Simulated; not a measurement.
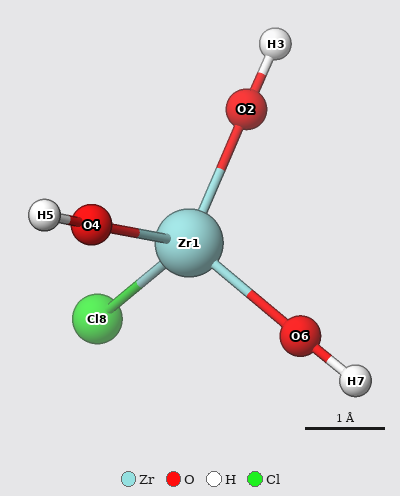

**Figure 1.** The starting structure (ball-and-stick view, seen at a tilt; atoms are numbered from 1 in the order of the input). Sticks mark near contacts. Bond lengths as drawn: Cl–Zr 2.42 Å, H–O 0.94 Å and O–Zr 1.92 Å.

ZrH$_{3}$ClO$_{3}$: molecular dynamics (part 1 of 2)

ZrH$_{3}$ClO$_{3}$, computed with RHF/def2-SVP.

It belongs to a series of runs on one base structure; here: dynamics from the start. Figures and captions count atoms from 1; the log counts them from 0 in places.

The input:
```yaml
crystal:
  periodic: [false, false, false]
  atoms:
    - { symbol: Zr, position_ang: [-0.224181, -0.252843, -0.030078] }
    - { symbol: O, position_ang: [-0.357591, -0.213939, 1.881572] }
    - { symbol: H, position_ang: [-0.417966, -0.178009, 2.81853] }
    - { symbol: O, position_ang: [1.618317, -0.28275, -0.557974] }
    - { symbol: H, position_ang: [2.524298, -0.28477, -0.807053] }
    - { symbol: O, position_ang: [-1.097527, 1.280956, -0.777509] }
    - { symbol: H, position_ang: [-1.519347, 2.04199, -1.132103] }
    - { symbol: Cl, position_ang: [-1.309803, -2.252935, -0.853784] }
basis:
  gaussian: { orbitals: def2-SVP }
hamiltonian:
  xc: hf
md:
  timestep: 0.5
  n_steps: 100
  ensemble: nvt_langevin
  temperature: 700.0
  initial_velocities: maxwell_boltzmann
  seed: 700823
  friction: 0.001
```

Hardware: 1 thread of Arm Neoverse V2, 24 GiB of memory available, shared host.

Run as:
```bash
dft run input.yaml --threads 1 --pin off --max-ram 2048MiB --backend cpu --events-out ev --progress --plain --runs-dir out
```

Log:
```
Engine: dft, aarch64-unknown-linux-gnu
Functional definition: HF
  exchange = exact_x
  correlation = 0
1104 factors; integrals over basis functions are off by at most 3.1e-4 eV
mean field evaluation 1: about -19920.5195 eV, gradient 6.3e1 eV
mean field evaluation 2: about -19920.6070 eV, gradient 6.3e1 eV
mean field evaluation 4: about -19927.7685 eV, gradient 2.8e0 eV
mean field evaluation 8: about -19927.8225 eV, gradient 1.1e-1 eV
mean field -19927.82257279 eV, -732.3339719866 hartree, gradient 2.6e-5 eV, S^2 0.000000; 0 other end points of the search recorded, 0 dependent functions left out
the calculation of the forces begins
reference -19927.82257279 eV, -732.3339719866 hartree; 28, 28 occupied and 78, 78 virtual orbitals, 1104 factors
md step     0: t =     0.00 fs  T =   612.5 K  F+E_penalty+E_count = -19927.82257279 eV  E_kin = 0.633374 eV  (39 SCF iters)
these checks for a lower state are left out or cut short: starts, cluster_reference, orbital_swaps, neighbouring_geometries, increment
1104 factors; integrals over basis functions are off by at most 3.0e-4 eV
mean field evaluation 16: about -19927.6358 eV, gradient 9.4e-3 eV
mean field -19927.81639567 eV, -732.3337449817 hartree, gradient 1.3e-5 eV, S^2 0.000000; 0 other end points of the search recorded, 0 dependent functions left out
the calculation of the forces begins
reference -19927.81639567 eV, -732.3337449817 hartree; 28, 28 occupied and 78, 78 virtual orbitals, 1104 factors
md step     1: t =     0.50 fs  T =   609.1 K  F+E_penalty+E_count = -19927.81639567 eV  E_kin = 0.629882 eV  (37 SCF iters)
[... from here on the SCF iterations and repeated set-up lines of each step are left out, up to the last step ...]
md step     2: t =     1.00 fs  T =   592.0 K  F+E_penalty+E_count = -19927.80095826 eV  E_kin = 0.612153 eV  (37 SCF iters)
md step     3: t =     1.50 fs  T =   586.3 K  F+E_penalty+E_count = -19927.78386745 eV  E_kin = 0.606321 eV  (37 SCF iters)
md step     4: t =     2.00 fs  T =   582.9 K  F+E_penalty+E_count = -19927.77266071 eV  E_kin = 0.602804 eV  (38 SCF iters)
md step     5: t =     2.50 fs  T =   572.5 K  F+E_penalty+E_count = -19927.77082721 eV  E_kin = 0.592005 eV  (38 SCF iters)
md step     6: t =     3.00 fs  T =   583.5 K  F+E_penalty+E_count = -19927.77713309 eV  E_kin = 0.603337 eV  (38 SCF iters)
md step     7: t =     3.50 fs  T =   582.5 K  F+E_penalty+E_count = -19927.78519615 eV  E_kin = 0.602300 eV  (38 SCF iters)
md step     8: t =     4.00 fs  T =   580.8 K  F+E_penalty+E_count = -19927.78722834 eV  E_kin = 0.600616 eV  (37 SCF iters)
md step     9: t =     4.50 fs  T =   577.8 K  F+E_penalty+E_count = -19927.77870403 eV  E_kin = 0.597517 eV  (37 SCF iters)
md step    10: t =     5.00 fs  T =   561.9 K  F+E_penalty+E_count = -19927.76110136 eV  E_kin = 0.581013 eV  (37 SCF iters)
md step    11: t =     5.50 fs  T =   548.5 K  F+E_penalty+E_count = -19927.74068243 eV  E_kin = 0.567183 eV  (37 SCF iters)
md step    12: t =     6.00 fs  T =   532.4 K  F+E_penalty+E_count = -19927.72573667 eV  E_kin = 0.550543 eV  (38 SCF iters)
md step    13: t =     6.50 fs  T =   543.5 K  F+E_penalty+E_count = -19927.72115212 eV  E_kin = 0.562064 eV  (38 SCF iters)
md step    14: t =     7.00 fs  T =   555.4 K  F+E_penalty+E_count = -19927.72393648 eV  E_kin = 0.574302 eV  (38 SCF iters)
md step    15: t =     7.50 fs  T =   557.4 K  F+E_penalty+E_count = -19927.72478407 eV  E_kin = 0.576437 eV  (38 SCF iters)
md step    16: t =     8.00 fs  T =   543.3 K  F+E_penalty+E_count = -19927.71522814 eV  E_kin = 0.561865 eV  (37 SCF iters)
md step    17: t =     8.50 fs  T =   532.3 K  F+E_penalty+E_count = -19927.69389138 eV  E_kin = 0.550400 eV  (37 SCF iters)
md step    18: t =     9.00 fs  T =   515.5 K  F+E_penalty+E_count = -19927.66790987 eV  E_kin = 0.533104 eV  (38 SCF iters)
md step    19: t =     9.50 fs  T =   499.8 K  F+E_penalty+E_count = -19927.64686221 eV  E_kin = 0.516837 eV  (38 SCF iters)
md step    20: t =    10.00 fs  T =   488.3 K  F+E_penalty+E_count = -19927.63369812 eV  E_kin = 0.504905 eV  (62 SCF iters)
md step    21: t =    10.50 fs  T =   494.4 K  F+E_penalty+E_count = -19927.62763703 eV  E_kin = 0.511209 eV  (38 SCF iters)
md step    22: t =    11.00 fs  T =   499.6 K  F+E_penalty+E_count = -19927.62649890 eV  E_kin = 0.516629 eV  (38 SCF iters)
md step    23: t =    11.50 fs  T =   500.1 K  F+E_penalty+E_count = -19927.62473718 eV  E_kin = 0.517154 eV  (38 SCF iters)
md step    24: t =    12.00 fs  T =   491.2 K  F+E_penalty+E_count = -19927.61739519 eV  E_kin = 0.507900 eV  (38 SCF iters)
md step    25: t =    12.50 fs  T =   475.7 K  F+E_penalty+E_count = -19927.60172589 eV  E_kin = 0.491872 eV  (38 SCF iters)
md step    26: t =    13.00 fs  T =   449.6 K  F+E_penalty+E_count = -19927.58026552 eV  E_kin = 0.464933 eV  (38 SCF iters)
md step    27: t =    13.50 fs  T =   434.4 K  F+E_penalty+E_count = -19927.56060701 eV  E_kin = 0.449253 eV  (38 SCF iters)
md step    28: t =    14.00 fs  T =   429.1 K  F+E_penalty+E_count = -19927.55000929 eV  E_kin = 0.443698 eV  (38 SCF iters)
md step    29: t =    14.50 fs  T =   426.8 K  F+E_penalty+E_count = -19927.55044423 eV  E_kin = 0.441308 eV  (38 SCF iters)
md step    30: t =    15.00 fs  T =   430.1 K  F+E_penalty+E_count = -19927.55710805 eV  E_kin = 0.444776 eV  (38 SCF iters)
md step    31: t =    15.50 fs  T =   438.2 K  F+E_penalty+E_count = -19927.55984381 eV  E_kin = 0.453178 eV  (38 SCF iters)
md step    32: t =    16.00 fs  T =   419.1 K  F+E_penalty+E_count = -19927.55118546 eV  E_kin = 0.433383 eV  (38 SCF iters)
md step    33: t =    16.50 fs  T =   409.0 K  F+E_penalty+E_count = -19927.53314561 eV  E_kin = 0.422957 eV  (38 SCF iters)
md step    34: t =    17.00 fs  T =   395.9 K  F+E_penalty+E_count = -19927.51402891 eV  E_kin = 0.409363 eV  (38 SCF iters)
md step    35: t =    17.50 fs  T =   378.4 K  F+E_penalty+E_count = -19927.49918633 eV  E_kin = 0.391339 eV  (38 SCF iters)
md step    36: t =    18.00 fs  T =   369.5 K  F+E_penalty+E_count = -19927.49179928 eV  E_kin = 0.382046 eV  (38 SCF iters)
md step    37: t =    18.50 fs  T =   368.1 K  F+E_penalty+E_count = -19927.49230594 eV  E_kin = 0.380679 eV  (38 SCF iters)
md step    38: t =    19.00 fs  T =   373.6 K  F+E_penalty+E_count = -19927.49708308 eV  E_kin = 0.386357 eV  (38 SCF iters)
md step    39: t =    19.50 fs  T =   364.3 K  F+E_penalty+E_count = -19927.50096537 eV  E_kin = 0.376676 eV  (38 SCF iters)
md step    40: t =    20.00 fs  T =   362.4 K  F+E_penalty+E_count = -19927.49934720 eV  E_kin = 0.374799 eV  (38 SCF iters)
md step    41: t =    20.50 fs  T =   347.4 K  F+E_penalty+E_count = -19927.48930144 eV  E_kin = 0.359207 eV  (38 SCF iters)
md step    42: t =    21.00 fs  T =   334.6 K  F+E_penalty+E_count = -19927.47184500 eV  E_kin = 0.346011 eV  (38 SCF iters)
md step    43: t =    21.50 fs  T =   325.4 K  F+E_penalty+E_count = -19927.45435798 eV  E_kin = 0.336517 eV  (38 SCF iters)
md step    44: t =    22.00 fs  T =   318.0 K  F+E_penalty+E_count = -19927.44650091 eV  E_kin = 0.328834 eV  (38 SCF iters)
md step    45: t =    22.50 fs  T =   324.2 K  F+E_penalty+E_count = -19927.45016267 eV  E_kin = 0.335239 eV  (38 SCF iters)
md step    46: t =    23.00 fs  T =   335.3 K  F+E_penalty+E_count = -19927.45904539 eV  E_kin = 0.346677 eV  (38 SCF iters)
md step    47: t =    23.50 fs  T =   333.6 K  F+E_penalty+E_count = -19927.46337458 eV  E_kin = 0.345019 eV  (38 SCF iters)
md step    48: t =    24.00 fs  T =   331.4 K  F+E_penalty+E_count = -19927.45770718 eV  E_kin = 0.342643 eV  (39 SCF iters)
md step    49: t =    24.50 fs  T =   322.8 K  F+E_penalty+E_count = -19927.44384524 eV  E_kin = 0.333782 eV  (38 SCF iters)
md step    50: t =    25.00 fs  T =   299.8 K  F+E_penalty+E_count = -19927.42739110 eV  E_kin = 0.310033 eV  (39 SCF iters)
md step    51: t =    25.50 fs  T =   283.6 K  F+E_penalty+E_count = -19927.41484456 eV  E_kin = 0.293273 eV  (39 SCF iters)
md step    52: t =    26.00 fs  T =   282.4 K  F+E_penalty+E_count = -19927.41047519 eV  E_kin = 0.292035 eV  (39 SCF iters)
md step    53: t =    26.50 fs  T =   286.6 K  F+E_penalty+E_count = -19927.41436282 eV  E_kin = 0.296341 eV  (61 SCF iters)
md step    54: t =    27.00 fs  T =   291.3 K  F+E_penalty+E_count = -19927.42316161 eV  E_kin = 0.301180 eV  (38 SCF iters)
md step    55: t =    27.50 fs  T =   288.2 K  F+E_penalty+E_count = -19927.43225406 eV  E_kin = 0.298004 eV  (38 SCF iters)
md step    56: t =    28.00 fs  T =   297.0 K  F+E_penalty+E_count = -19927.43625229 eV  E_kin = 0.307073 eV  (38 SCF iters)
md step    57: t =    28.50 fs  T =   291.4 K  F+E_penalty+E_count = -19927.43138233 eV  E_kin = 0.301371 eV  (39 SCF iters)
md step    58: t =    29.00 fs  T =   285.1 K  F+E_penalty+E_count = -19927.41865642 eV  E_kin = 0.294816 eV  (38 SCF iters)
md step    59: t =    29.50 fs  T =   273.0 K  F+E_penalty+E_count = -19927.40554847 eV  E_kin = 0.282253 eV  (38 SCF iters)
md step    60: t =    30.00 fs  T =   263.6 K  F+E_penalty+E_count = -19927.40089070 eV  E_kin = 0.272535 eV  (39 SCF iters)
md step    61: t =    30.50 fs  T =   266.8 K  F+E_penalty+E_count = -19927.41030629 eV  E_kin = 0.275862 eV  (39 SCF iters)
md step    62: t =    31.00 fs  T =   287.9 K  F+E_penalty+E_count = -19927.42832060 eV  E_kin = 0.297753 eV  (38 SCF iters)
md step    63: t =    31.50 fs  T =   300.4 K  F+E_penalty+E_count = -19927.44347194 eV  E_kin = 0.310630 eV  (38 SCF iters)
md step    64: t =    32.00 fs  T =   308.2 K  F+E_penalty+E_count = -19927.44833527 eV  E_kin = 0.318720 eV  (39 SCF iters)
md step    65: t =    32.50 fs  T =   312.2 K  F+E_penalty+E_count = -19927.44342685 eV  E_kin = 0.322857 eV  (38 SCF iters)
md step    66: t =    33.00 fs  T =   310.2 K  F+E_penalty+E_count = -19927.43481626 eV  E_kin = 0.320739 eV  (38 SCF iters)
md step    67: t =    33.50 fs  T =   296.9 K  F+E_penalty+E_count = -19927.42968826 eV  E_kin = 0.306980 eV  (38 SCF iters)
md step    68: t =    34.00 fs  T =   296.3 K  F+E_penalty+E_count = -19927.43256561 eV  E_kin = 0.306382 eV  (38 SCF iters)
md step    69: t =    34.50 fs  T =   313.4 K  F+E_penalty+E_count = -19927.44353758 eV  E_kin = 0.324038 eV  (39 SCF iters)
md step    70: t =    35.00 fs  T =   328.3 K  F+E_penalty+E_count = -19927.45948607 eV  E_kin = 0.339485 eV  (38 SCF iters)
md step    71: t =    35.50 fs  T =   362.3 K  F+E_penalty+E_count = -19927.47512087 eV  E_kin = 0.374621 eV  (38 SCF iters)
md step    72: t =    36.00 fs  T =   380.3 K  F+E_penalty+E_count = -19927.48364301 eV  E_kin = 0.393284 eV  (39 SCF iters)
md step    73: t =    36.50 fs  T =   373.8 K  F+E_penalty+E_count = -19927.48149092 eV  E_kin = 0.386518 eV  (38 SCF iters)
md step    74: t =    37.00 fs  T =   372.9 K  F+E_penalty+E_count = -19927.47222068 eV  E_kin = 0.385590 eV  (39 SCF iters)
md step    75: t =    37.50 fs  T =   370.3 K  F+E_penalty+E_count = -19927.46472008 eV  E_kin = 0.382970 eV  (38 SCF iters)
md step    76: t =    38.00 fs  T =   365.2 K  F+E_penalty+E_count = -19927.46878619 eV  E_kin = 0.377674 eV  (39 SCF iters)
md step    77: t =    38.50 fs  T =   369.5 K  F+E_penalty+E_count = -19927.48576630 eV  E_kin = 0.382139 eV  (39 SCF iters)
md step    78: t =    39.00 fs  T =   381.8 K  F+E_penalty+E_count = -19927.50705246 eV  E_kin = 0.394805 eV  (38 SCF iters)
md step    79: t =    39.50 fs  T =   397.3 K  F+E_penalty+E_count = -19927.52024222 eV  E_kin = 0.410869 eV  (37 SCF iters)
md step    80: t =    40.00 fs  T =   382.7 K  F+E_penalty+E_count = -19927.51890822 eV  E_kin = 0.395740 eV  (37 SCF iters)
md step    81: t =    40.50 fs  T =   368.9 K  F+E_penalty+E_count = -19927.50659476 eV  E_kin = 0.381464 eV  (37 SCF iters)
md step    82: t =    41.00 fs  T =   363.9 K  F+E_penalty+E_count = -19927.49180545 eV  E_kin = 0.376320 eV  (39 SCF iters)
md step    83: t =    41.50 fs  T =   367.8 K  F+E_penalty+E_count = -19927.48144735 eV  E_kin = 0.380286 eV  (38 SCF iters)
md step    84: t =    42.00 fs  T =   365.7 K  F+E_penalty+E_count = -19927.48041015 eV  E_kin = 0.378169 eV  (39 SCF iters)
md step    85: t =    42.50 fs  T =   375.7 K  F+E_penalty+E_count = -19927.49143397 eV  E_kin = 0.388482 eV  (62 SCF iters)
md step    86: t =    43.00 fs  T =   384.6 K  F+E_penalty+E_count = -19927.50861839 eV  E_kin = 0.397679 eV  (39 SCF iters)
md step    87: t =    43.50 fs  T =   388.2 K  F+E_penalty+E_count = -19927.52081292 eV  E_kin = 0.401448 eV  (39 SCF iters)
md step    88: t =    44.00 fs  T =   397.3 K  F+E_penalty+E_count = -19927.51944833 eV  E_kin = 0.410869 eV  (38 SCF iters)
md step    89: t =    44.50 fs  T =   376.4 K  F+E_penalty+E_count = -19927.50356646 eV  E_kin = 0.389250 eV  (38 SCF iters)
md step    90: t =    45.00 fs  T =   352.5 K  F+E_penalty+E_count = -19927.48200711 eV  E_kin = 0.364521 eV  (38 SCF iters)
md step    91: t =    45.50 fs  T =   338.2 K  F+E_penalty+E_count = -19927.46753885 eV  E_kin = 0.349679 eV  (38 SCF iters)
md step    92: t =    46.00 fs  T =   348.8 K  F+E_penalty+E_count = -19927.46849489 eV  E_kin = 0.360674 eV  (38 SCF iters)
md step    93: t =    46.50 fs  T =   372.2 K  F+E_penalty+E_count = -19927.47996736 eV  E_kin = 0.384872 eV  (38 SCF iters)
md step    94: t =    47.00 fs  T =   381.2 K  F+E_penalty+E_count = -19927.48819928 eV  E_kin = 0.394217 eV  (38 SCF iters)
md step    95: t =    47.50 fs  T =   373.4 K  F+E_penalty+E_count = -19927.48285232 eV  E_kin = 0.386168 eV  (38 SCF iters)
md step    96: t =    48.00 fs  T =   356.1 K  F+E_penalty+E_count = -19927.46261222 eV  E_kin = 0.368224 eV  (38 SCF iters)
md step    97: t =    48.50 fs  T =   325.5 K  F+E_penalty+E_count = -19927.43649028 eV  E_kin = 0.336552 eV  (38 SCF iters)
md step    98: t =    49.00 fs  T =   303.4 K  F+E_penalty+E_count = -19927.41522655 eV  E_kin = 0.313705 eV  (38 SCF iters)
md step    99: t =    49.50 fs  T =   285.2 K  F+E_penalty+E_count = -19927.40530612 eV  E_kin = 0.294888 eV  (38 SCF iters)
these checks for a lower state are left out or cut short: starts, cluster_reference, orbital_swaps, neighbouring_geometries, increment
1104 factors; integrals over basis functions are off by at most 2.9e-4 eV
mean field -19927.40755848 eV, -732.3187204923 hartree, gradient 1.2e-5 eV, S^2 0.000000; 0 other end points of the search recorded, 0 dependent functions left out
the calculation of the forces begins
reference -19927.40755848 eV, -732.3187204923 hartree; 28, 28 occupied and 78, 78 virtual orbitals, 1104 factors
1104 factors; integrals over basis functions are off by at most 2.9e-4 eV
mean field evaluation 992: about -19927.3758 eV, gradient 1.9e-1 eV
mean field -19927.40755848 eV, -732.3187204923 hartree, gradient 1.2e-5 eV, S^2 0.000000; 1 other end points of the search recorded, 0 dependent functions left out
the calculation of the forces begins
reference -19927.40755848 eV, -732.3187204923 hartree; 28, 28 occupied and 78, 78 virtual orbitals, 1104 factors
md step   100: t =    50.00 fs  T =   287.1 K  F+E_penalty+E_count = -19927.40755848 eV  E_kin = 0.296880 eV  (61 SCF iters)
```

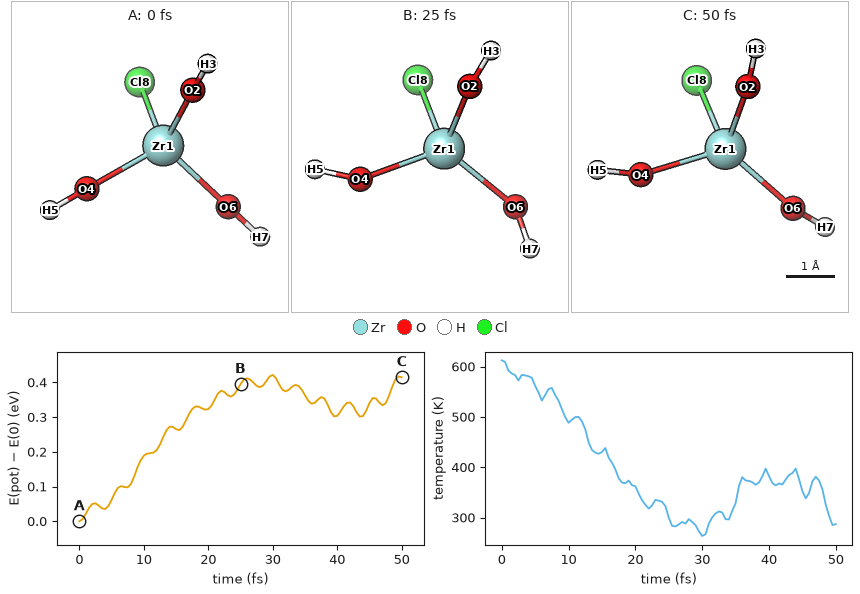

**Figure 2.** Frames of the molecular dynamics (ball-and-stick, seen at a tilt) above the curves, on which the letters mark them. The trajectory kept here has 101 frames over 50 fs. The temperature starts at 612 K, ranges from 264 to 612 K and averages 334 K over the second half. The potential energy ends 0.415 eV above its first value. After an unweighted best fit of the last frame on the first, the root-mean-square displacement is 0.32 Å, and H5 has moved furthest (0.51 Å).

```
Total energy: -19927.40755848 eV, -732.3187204923 hartree
Atom 0 at    -0.194699    -0.186159    -0.063080 Å, force     0.564281    -1.358191    -0.161769 eV/Å
Atom 1 at    -0.154587    -0.559598     1.774676 Å, force    -0.121923     0.057600     1.345061 eV/Å
Atom 2 at    -0.224737    -0.939613     2.632377 Å, force     0.045866     0.077228     0.001387 eV/Å
Atom 3 at     1.550963    -0.643867    -0.693286 Å, force     2.331952    -0.559517    -0.352878 eV/Å
Atom 4 at     2.392957    -1.137261    -0.729298 Å, force    -1.735474     1.089109    -0.001080 eV/Å
Atom 5 at    -1.038497     1.484527    -0.451881 Å, force    -0.480405     0.645766    -0.468904 eV/Å
Atom 6 at    -1.730450     2.016794    -0.798325 Å, force     0.032391     0.319696     0.018036 eV/Å
Atom 7 at    -1.317734    -2.145945    -0.817826 Å, force    -0.636687    -0.271690    -0.379855 eV/Å
Dipole moment:     0.189711     0.430912     0.247561 e Å
```

Cost: the run behind this (8 atoms in its input) took 3.7 min of wall time on one thread of Arm Neoverse V2. The machine was shared, and the program was a development build.
